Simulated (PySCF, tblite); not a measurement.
# CBrF3: changes of charge

Aim: compute the changes of charge of CBrF3 (`FC(F)(F)Br`).

Computed with tblite 0.8.0 and PySCF 2.14.0 and routines of our own; the level stands in each step. Atoms count from 0.

## 1. The starting structure

5 atoms, charge 0, multiplicity 1; geometry from: start built from the parent or by distance geometry.

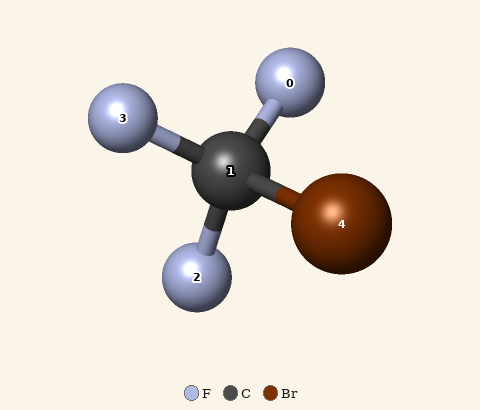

The starting geometry (fluorine light blue, carbon dark grey, bromine brown).

## 2. Geometry optimisation with GFN2-xTB

What the job is given:

```
{"job": {"kind": "relax", "xc": "GFN2-xTB", "basis": "xTB"}, "charge": 0, "multiplicity": 1}
F     -0.576500    -0.633100    -1.133700
C     -0.120700    -0.013700    -0.019300
F     -0.605400    -0.618800     1.139200
F     -0.505600     1.322100    -0.036400
Br     1.825500    -0.050800     0.015800
```

On the command line:

```console
$ OMP_NUM_THREADS=1 python redox_run.py task.json out
```

The driver reads the jobs from task.json and runs them one after another.

What it wrote:

```text
step      E/eV     max force
  0    -555.15932    2.641
  1    -555.35413    1.417
  2    -555.40838    0.800
  3    -555.41765    0.335
  4    -555.42101    0.104
  5    -555.42187    0.079
  6    -555.42208    0.056
  7    -555.42227    0.023
  8    -555.42232    0.018
  9    -555.42233    0.016
 10    -555.42235    0.013
 11    -555.42236    0.008
```

The steps of the relaxation:

```csv
step,energy from step 0 (eV),largest force (eV/Å)
0,0.0000,2.6410
1,-0.1948,1.4169
2,-0.2491,0.7997
3,-0.2583,0.3349
4,-0.2617,0.1039
5,-0.2626,0.0788
6,-0.2628,0.0564
7,-0.2630,0.0234
8,-0.2630,0.0177
9,-0.2630,0.0156
10,-0.2630,0.0132
11,-0.2630,0.0082
```

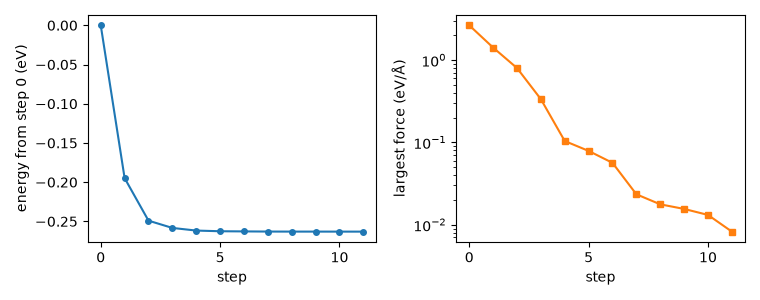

Energy and force, step by step.

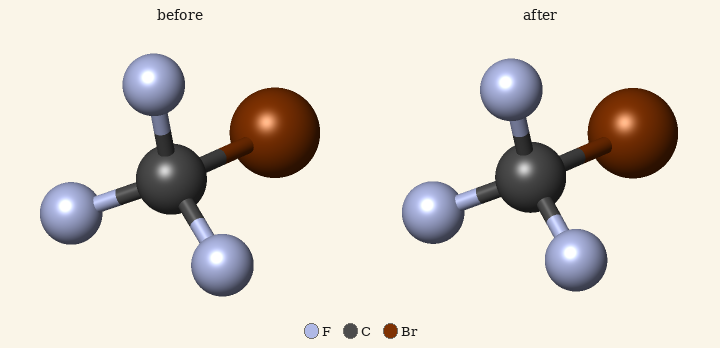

Before and after, at one scale.

Close pairs (by a distance rule), those that changed most:

```csv
bond,before (Å),after (Å),change (Å)
C1–F2,1.394,1.319,-0.075
C1–F3,1.390,1.319,-0.071
F0–C1,1.354,1.319,-0.035
C1–Br4,1.947,1.940,-0.007
```

The next job starts from the end point, and lists it.

## 3. Harmonic vibrations with GFN2-xTB

What the job is given:

```
{"job": {"kind": "ir", "xc": "GFN2-xTB", "basis": "xTB"}, "charge": 0, "multiplicity": 1}
F     -0.574790    -0.612305    -1.078166
C     -0.112999     0.005052    -0.008369
F     -0.599433    -0.583614     1.066854
F     -0.521369     1.258889    -0.029802
Br     1.825834    -0.062316     0.015113
```

What it wrote:

```text
mode    cm-1     km/mol
  1     268.7      1.01
  2     269.0      1.01
  3     292.7     32.90
  4     479.0     17.79
  5     479.1     17.78
  6     654.6     56.67
  7     990.2    293.16
  8    1119.7    324.99
  9    1120.2    325.53
ZPE 33.932  H(298)-E 49.224  G(298)-E -41.052 kJ/mol  S 302.78 J/(mol K)
```

Which atoms move in the most intense modes:

```csv
cm⁻¹,km/mol,atoms
269,1.0,"F0 48 %, F2 31 %"
293,32.9,"Br4 46 %, F3 17 %, F2 17 %, F0 16 %"
479,17.8,"F3 34 %, F2 27 %, F0 27 %, C1 11 %"
479,17.8,"F0 32 %, F2 32 %, F3 25 %, C1 11 %"
655,56.7,"C1 35 %, F0 21 %, F2 21 %, F3 21 %"
990,293.2,"C1 53 %, F3 16 %, F2 16 %, F0 16 %"
1120,325.0,"C1 72 %, F3 15 %, F2 13 %"
1120,325.5,"C1 72 %, F0 19 %"
```

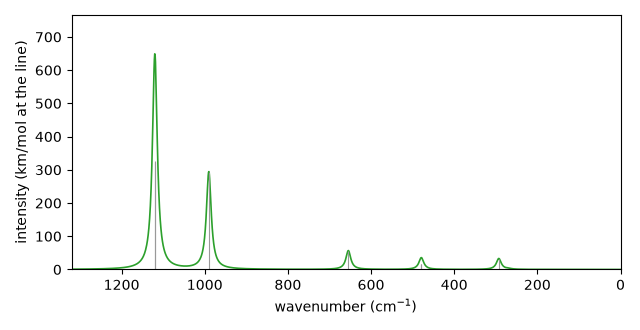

The infrared spectrum from these modes, unscaled. Lines are broadened to a width of 14 cm⁻¹ (Lorentzian).

## 4. Optimising the geometry at PBE0-D3(BJ)/def2-SVP

What the job is given:

```
{"job": {"xc": "PBE0", "basis": "def2-SVP", "d3": "d3bj", "grid": 1, "kind": "geom"}, "charge": 0, "multiplicity": 1}
F     -0.574790    -0.612305    -1.078166
C     -0.112999     0.005052    -0.008369
F     -0.599433    -0.583614     1.066854
F     -0.521369     1.258889    -0.029802
Br     1.825834    -0.062316     0.015113
```

What it wrote:

```text
step   0  E = -2910.59917094  max force = 0.003626
step   1  E = -2910.59920145  max force = 0.001317
step   2  E = -2910.59921309  max force = 0.000365
optimisation converged
```

Wall time 6 s (1 thread of Intel Xeon 6975P-C, shared host).

Step by step:

```csv
step,energy from step 0 (eV),largest force component (eV/Å)
0,0.0000,0.1865
1,-0.0008,0.0677
2,-0.0011,0.0188
```

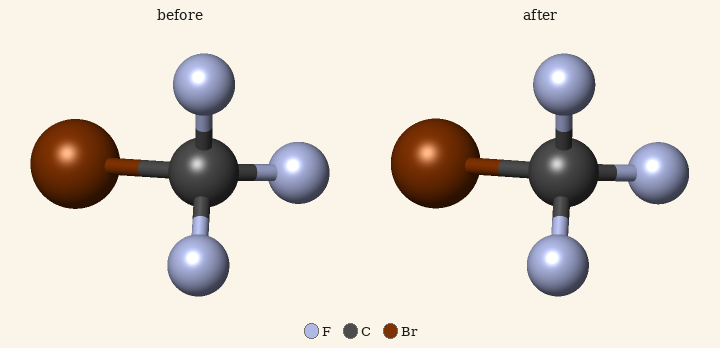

Before and after, at one scale.

Close pairs (by a distance rule), those that changed most:

```csv
bond,before (Å),after (Å),change (Å)
C1–Br4,1.940,1.931,-0.009
C1–F3,1.319,1.317,-0.002
C1–F2,1.319,1.317,-0.001
F0–C1,1.319,1.318,-0.001
```

The final coordinates are the input of the step that follows.

```csv
at the end point,value
point group (found at 0.08 Å tolerance),C3v
"rotational constants (GHz, main isotopes)","5.787, 2.097, 2.097"
dipole moment (D),0.30
```

## 5. Harmonic vibrations (CBrF3): PBE0-D3(BJ)/def2-SVP

What the job is given:

```
{"job": {"xc": "PBE0", "basis": "def2-SVP", "d3": "d3bj", "grid": 2, "kind": "hessian"}, "charge": 0, "multiplicity": 1}
F     -0.569788    -0.611515    -1.079211
C     -0.112055     0.004737    -0.008374
F     -0.595871    -0.587594     1.064391
F     -0.522703     1.256287    -0.026904
Br     1.817660    -0.056209     0.015727
```

What it wrote:

```text
coarse grid: 28416 points
cycle   1  E = -2910.4323209025  dE = -1.935e-01  |g| = 9.450e-01  |ddm| = 2.383e+00
cycle   2  E = -2910.2130658990  dE =  2.193e-01  |g| = 1.492e+00  |ddm| = 1.597e+00
cycle   3  E = -2910.5989288098  dE = -3.859e-01  |g| = 3.994e-02  |ddm| = 1.005e+00
cycle   4  E = -2910.5990676376  dE = -1.388e-04  |g| = 2.562e-02  |ddm| = 5.827e-02
cycle   5  E = -2910.5992062729  dE = -1.386e-04  |g| = 5.789e-03  |ddm| = 3.203e-02
cycle   6  E = -2910.5992130356  dE = -6.763e-06  |g| = 4.917e-04  |ddm| = 5.828e-03
final grid: 59096 points
cycle   7  E = -2910.5991552953  dE = -3.016e-08  |g| = 3.439e-04  |ddm| = 7.735e-04
cycle   8  E = -2910.5991552886  dE =  6.629e-09  |g| = 4.066e-04  |ddm| = 5.334e-04
cycle   9  E = -2910.5991553182  dE = -2.955e-08  |g| = 5.682e-05  |ddm| = 2.926e-04
cycle  10  E = -2910.5991553188  dE = -6.389e-10  |g| = 3.787e-06  |ddm| = 4.624e-05
cycle  11  E = -2910.5991553188  dE = -1.364e-12  |g| = 1.737e-06  |ddm| = 5.616e-06
converged SCF energy = -2910.5991553188

mode    cm-1
  1     309.0
  2     309.3
  3     354.0
  4     562.6
  5     562.8
  6     783.4
  7    1122.9
  8    1291.1
  9    1291.8
ZPE 39.398  H(298)-E 53.692  G(298)-E -34.792 kJ/mol  S 296.78 J/(mol K)
```

Run time: 43 s. Hardware: 1 thread of Intel Xeon 6975P-C, shared host; peak memory 1.2 GiB.

Zero-point energy 39.40 kJ/mol (xTB gave 33.93).

## 6. Single point (CBrF₃): wB97X-D3(BJ)/ma-def2-TZVP

Geometry: PBE0-D3(BJ)/def2-SVP.

What the job is given:

```
{"job": {"kind": "sp", "xc": "wB97X", "basis": "ma-def2-TZVP", "d3": "d3bj", "grid": 2}, "charge": 0, "multiplicity": 1}
F     -0.569788    -0.611515    -1.079211
C     -0.112055     0.004737    -0.008374
F     -0.595871    -0.587594     1.064391
F     -0.522703     1.256287    -0.026904
Br     1.817660    -0.056209     0.015727
```

What it wrote:

```text
coarse grid: 28416 points
cycle   1  E = -2911.6654506097  dE = -6.418e-02  |g| = 1.085e+00  |ddm| = 1.827e+00
cycle   2  E = -2911.6332093391  dE =  3.224e-02  |g| = 1.288e+00  |ddm| = 1.087e+00
cycle   3  E = -2911.8835561068  dE = -2.503e-01  |g| = 6.913e-02  |ddm| = 5.371e-01
cycle   4  E = -2911.8841460174  dE = -5.899e-04  |g| = 2.610e-02  |ddm| = 5.064e-02
cycle   5  E = -2911.8842678788  dE = -1.219e-04  |g| = 4.765e-03  |ddm| = 2.144e-02
cycle   6  E = -2911.8842782309  dE = -1.035e-05  |g| = 1.931e-03  |ddm| = 7.759e-03
cycle   7  E = -2911.8842797314  dE = -1.500e-06  |g| = 6.986e-04  |ddm| = 3.171e-03
final grid: 59096 points
cycle   8  E = -2911.8842877325  dE = -1.390e-07  |g| = 5.160e-04  |ddm| = 1.094e-03
cycle   9  E = -2911.8842877580  dE = -2.551e-08  |g| = 4.466e-04  |ddm| = 5.891e-04
cycle  10  E = -2911.8842877814  dE = -2.345e-08  |g| = 4.029e-05  |ddm| = 2.238e-04
cycle  11  E = -2911.8842877830  dE = -1.573e-09  |g| = 2.592e-05  |ddm| = 1.313e-04
converged SCF energy = -2911.8842877830
```

Wall time 6.1 s (1 thread of Intel Xeon 6975P-C, shared host); peak memory 0.67 GiB.

## 7. Single point (CBrF3+ (doublet)): wB97X-D3(BJ)/ma-def2-TZVP

Geometry: PBE0-D3(BJ)/def2-SVP, that of another charge or spin state.

What the job is given:

```
{"job": {"kind": "sp", "xc": "wB97X", "basis": "ma-def2-TZVP", "d3": "d3bj", "grid": 2}, "charge": 1, "multiplicity": 2}
F     -0.569788    -0.611515    -1.079211
C     -0.112055     0.004737    -0.008374
F     -0.595871    -0.587594     1.064391
F     -0.522703     1.256287    -0.026904
Br     1.817660    -0.056209     0.015727
```

What it wrote:

```text
final grid: 59096 points
cycle   1  E = -2911.4340951886  dE = -3.828e-02  |g| = 1.919e-01  |ddm| = 5.079e-01
cycle   2  E = -2911.4378277752  dE = -3.733e-03  |g| = 1.722e-01  |ddm| = 2.441e-01
cycle   3  E = -2911.4432002442  dE = -5.372e-03  |g| = 1.584e-02  |ddm| = 7.880e-02
cycle   4  E = -2911.4432869559  dE = -8.671e-05  |g| = 7.917e-03  |ddm| = 1.102e-02
cycle   5  E = -2911.4433204490  dE = -3.349e-05  |g| = 1.860e-03  |ddm| = 6.119e-03
cycle   6  E = -2911.4433320520  dE = -1.160e-05  |g| = 8.077e-04  |ddm| = 5.216e-03
cycle   7  E = -2911.4433339896  dE = -1.938e-06  |g| = 3.880e-04  |ddm| = 2.093e-03
cycle   8  E = -2911.4433343639  dE = -3.743e-07  |g| = 1.271e-04  |ddm| = 1.154e-03
cycle   9  E = -2911.4433343820  dE = -1.808e-08  |g| = 6.869e-05  |ddm| = 2.367e-04
cycle  10  E = -2911.4433343853  dE = -3.317e-09  |g| = 2.186e-05  |ddm| = 7.068e-05
converged SCF energy = -2911.4433343853
```

It took 9.3 s on 1 thread of Intel Xeon 6975P-C, shared host; peak memory 0.73 GiB.

## 8. Optimising the geometry with GFN2-xTB

This step treats CBrF₃+ (doublet), labelled `FC(F)=[F+].[Br]` (the label fixes atoms and charge, not where charge and spin sit).

What the job is given:

```
{"job": {"kind": "relax", "xc": "GFN2-xTB", "basis": "xTB"}, "charge": 1, "multiplicity": 2}
F     -0.553500    -0.617600    -1.084500
C     -0.122800     0.013400    -0.031400
F     -0.578400    -0.595200     1.067600
F     -0.525200     1.270900    -0.047500
Br     1.814400    -0.060000     0.027100
```

What it wrote:

```text
step      E/eV     max force
  0    -537.87471    3.531
  1    -538.10098    2.453
  2    -538.38520    2.071
  3    -538.47791    1.026
  4    -538.52816    0.582
  5    -538.54860    0.469
  6    -538.57217    0.265
  7    -538.57421    0.083
  8    -538.57432    0.020
  9    -538.57435    0.021
 10    -538.57438    0.022
 11    -538.57442    0.021
 12    -538.57446    0.016
 13    -538.57448    0.010
 14    -538.57449    0.008
```

Step by step:

```csv
step,energy from step 0 (eV),largest force (eV/Å)
0,0.0000,3.5310
1,-0.2263,2.4527
2,-0.5105,2.0713
3,-0.6032,1.0261
4,-0.6534,0.5823
5,-0.6739,0.4685
6,-0.6975,0.2652
7,-0.6995,0.0835
8,-0.6996,0.0198
9,-0.6996,0.0209
10,-0.6997,0.0222
11,-0.6997,0.0213
12,-0.6997,0.0156
13,-0.6998,0.0104
14,-0.6998,0.0081
```

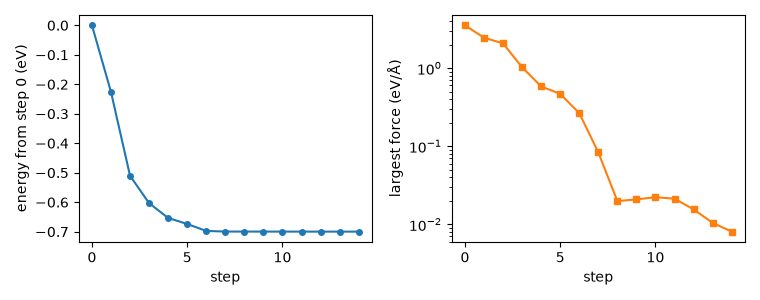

Energy and largest force along the relaxation.

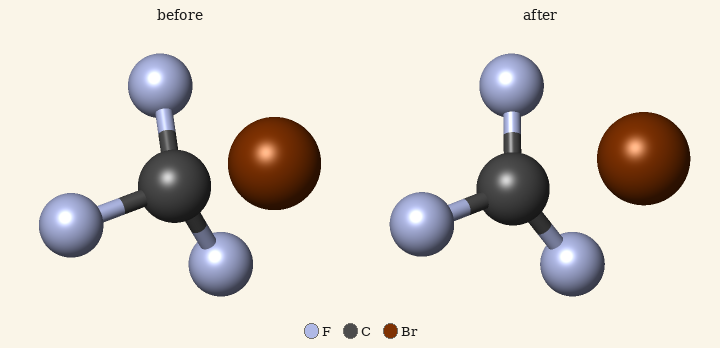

Before and after, at one scale.

Close pairs (by a distance rule), those that changed most:

```csv
bond,before (Å),after (Å),change (Å)
C1–Br4,1.939,2.493,+0.554
C1–F2,1.336,1.262,-0.074
C1–F3,1.320,1.262,-0.058
F0–C1,1.301,1.262,-0.039
```

The next job starts from the end point, and lists it.

## 9. Vibrational analysis with GFN2-xTB

What the job is given:

```
{"job": {"kind": "ir", "xc": "GFN2-xTB", "basis": "xTB"}, "charge": 1, "multiplicity": 2}
F     -0.575348    -0.619283    -1.092076
C     -0.365184     0.014014    -0.020818
F     -0.614063    -0.584841     1.061932
F     -0.537383     1.264120    -0.043806
Br     2.126464    -0.062599     0.026027
```

What it wrote:

```text
mode    cm-1     km/mol
  1     171.9      6.44
  2     186.3      0.39
  3     186.6      0.39
  4     477.5     19.55
  5     478.0     19.57
  6     573.2    332.42
  7     961.8    155.44
  8    1421.6    373.19
  9    1422.1    373.49
ZPE 35.164  H(298)-E 51.603  G(298)-E -43.869 kJ/mol  S 320.21 J/(mol K)
```

Which atoms move in the most intense modes:

```csv
cm⁻¹,km/mol,atoms
172,6.4,"Br4 47 %, F3 14 %, F0 14 %, F2 14 %"
186,0.4,"F0 48 %, F2 38 %"
478,19.6,"F3 38 %, F0 26 %, F2 25 %, C1 12 %"
478,19.6,"F2 34 %, F0 33 %, F3 21 %, C1 11 %"
573,332.4,"C1 70 %, F2 10 %, F0 10 %, F3 10 %"
962,155.4,"F3 30 %, F2 30 %, F0 30 %, C1 10 %"
1422,373.2,"C1 71 %, F2 17 %, F0 11 %"
1422,373.5,"C1 71 %, F3 19 %"
```

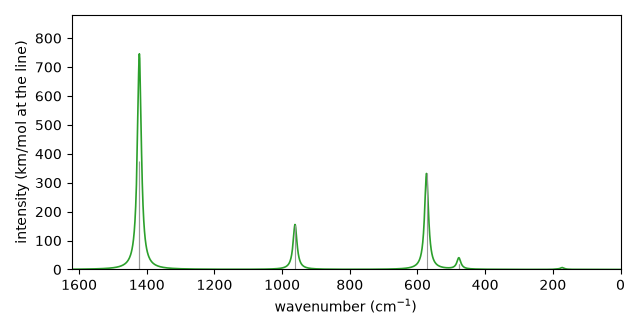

The infrared spectrum from these modes, unscaled. Lines are broadened to a width of 14 cm⁻¹ (Lorentzian).

## 10. Relaxing the molecule at PBE0-D3(BJ)/def2-SVP

This step treats CBrF3+ (doublet), labelled `FC(F)=[F+].[Br]` (the label fixes atoms and charge, not where charge and spin sit).

What the job is given:

```
{"job": {"xc": "PBE0", "basis": "def2-SVP", "d3": "d3bj", "grid": 1, "kind": "geom"}, "charge": 1, "multiplicity": 2}
F     -0.569788    -0.611515    -1.079211
C     -0.112055     0.004737    -0.008374
F     -0.595871    -0.587594     1.064391
F     -0.522703     1.256287    -0.026904
Br     1.817660    -0.056209     0.015727
```

What it wrote:

```text
step   0  E = -2910.16184943  max force = 0.100066
step   1  E = -2910.17499964  max force = 0.025470
step   2  E = -2910.17582181  max force = 0.036178
step   3  E = -2910.17922667  max force = 0.012509
step   4  E = -2910.17949172  max force = 0.004496
step   5  E = -2910.17964950  max force = 0.004064
step   6  E = -2910.17996992  max force = 0.001424
step   7  E = -2910.18001526  max force = 0.000440
step   8  E = -2910.18002690  max force = 0.000218
optimisation converged
```

It took 29 s on 1 thread of Intel Xeon 6975P-C, shared host.

Along the way:

```csv
step,energy from step 0 (eV),largest force component (eV/Å)
0,0.0000,5.1456
1,-0.3578,1.3097
2,-0.3802,1.8603
3,-0.4729,0.6432
4,-0.4801,0.2312
5,-0.4844,0.2090
6,-0.4931,0.0732
7,-0.4943,0.0226
8,-0.4946,0.0112
```

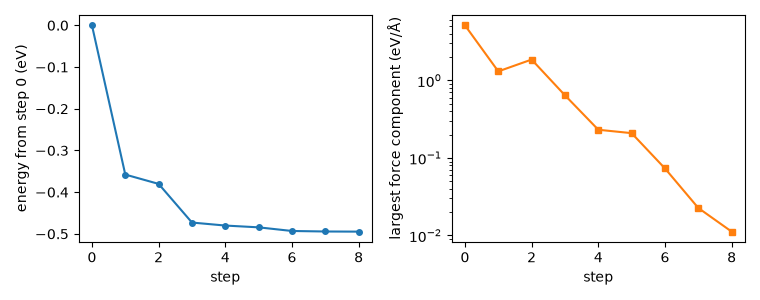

Energy and force, step by step.

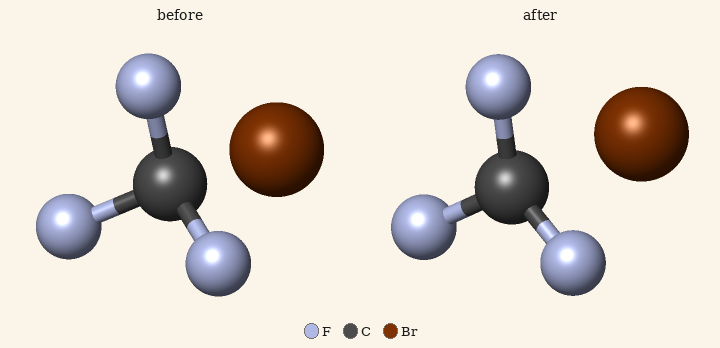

Before and after, at one scale.

Distances of close pairs at the start and the end, largest changes first:

```csv
bond,before (Å),after (Å),change (Å)
C1–Br4,1.931,2.343,+0.412
F0–C1,1.318,1.261,-0.056
C1–F2,1.317,1.261,-0.056
C1–F3,1.317,1.264,-0.053
```

The final coordinates are the input of the step that follows.

```csv
at the end point,value
point group (found at 0.08 Å tolerance),C3v
"rotational constants (GHz, main isotopes)","5.779, 1.790, 1.789"
⟨S²⟩,0.754
```

## 11. Harmonic vibrations (CBrF3+ (doublet), FC(F)=[F+].[Br]): PBE0-D3(BJ)/def2-SVP

What the job is given:

```
{"job": {"xc": "PBE0", "basis": "def2-SVP", "d3": "d3bj", "grid": 2, "kind": "hessian"}, "charge": 1, "multiplicity": 2}
F     -0.542860    -0.651867    -1.072731
C     -0.319359    -0.009539    -0.010328
F     -0.574797    -0.611377     1.068508
F     -0.568109     1.229497    -0.038215
Br     2.022477     0.048993     0.018190
```

What it wrote:

```text
coarse grid: 28416 points
cycle   1  E = -2909.9918779410  dE =  2.734e-01  |g| = 6.882e-01  |ddm| = 1.794e+00
cycle   2  E = -2909.7931999153  dE =  1.987e-01  |g| = 1.064e+00  |ddm| = 1.199e+00
cycle   3  E = -2910.1790455899  dE = -3.858e-01  |g| = 5.925e-02  |ddm| = 7.079e-01
cycle   4  E = -2910.1799550910  dE = -9.095e-04  |g| = 1.793e-02  |ddm| = 6.156e-02
cycle   5  E = -2910.1800203115  dE = -6.522e-05  |g| = 2.545e-03  |ddm| = 1.099e-02
cycle   6  E = -2910.1800243103  dE = -3.999e-06  |g| = 1.735e-03  |ddm| = 5.088e-03
final grid: 59096 points
cycle   7  E = -2910.1799046770  dE =  2.324e-08  |g| = 2.462e-03  |ddm| = 3.858e-03
cycle   8  E = -2910.1799024985  dE =  2.178e-06  |g| = 3.707e-03  |ddm| = 4.543e-03
cycle   9  E = -2910.1799071925  dE = -4.694e-06  |g| = 1.965e-04  |ddm| = 2.474e-03
cycle  10  E = -2910.1799072720  dE = -7.954e-08  |g| = 1.457e-04  |ddm| = 5.978e-04
cycle  11  E = -2910.1799073557  dE = -8.375e-08  |g| = 2.883e-05  |ddm| = 1.131e-03
cycle  12  E = -2910.1799073602  dE = -4.464e-09  |g| = 1.926e-05  |ddm| = 1.724e-04
cycle  13  E = -2910.1799073635  dE = -3.296e-09  |g| = 1.308e-05  |ddm| = 2.358e-04
cycle  14  E = -2910.1799073639  dE = -4.202e-10  |g| = 3.010e-06  |ddm| = 8.175e-05
cycle  15  E = -2910.1799073640  dE = -3.956e-11  |g| = 1.386e-06  |ddm| = 2.827e-05
converged SCF energy = -2910.1799073640

mode    cm-1
  1     104.4
  2     128.3
  3     215.3
  4     571.3
  5     573.1
  6     686.9
  7    1003.8
  8    1531.7
  9    1540.4
ZPE 38.013  H(298)-E 54.388  G(298)-E -41.400 kJ/mol  S 321.27 J/(mol K)
```

Run time: 76 s. Hardware: 1 thread of Intel Xeon 6975P-C, shared host; peak memory 1.3 GiB.

Zero-point energy 38.01 kJ/mol (xTB gave 35.16).

(Continued in part 2 of 2.)
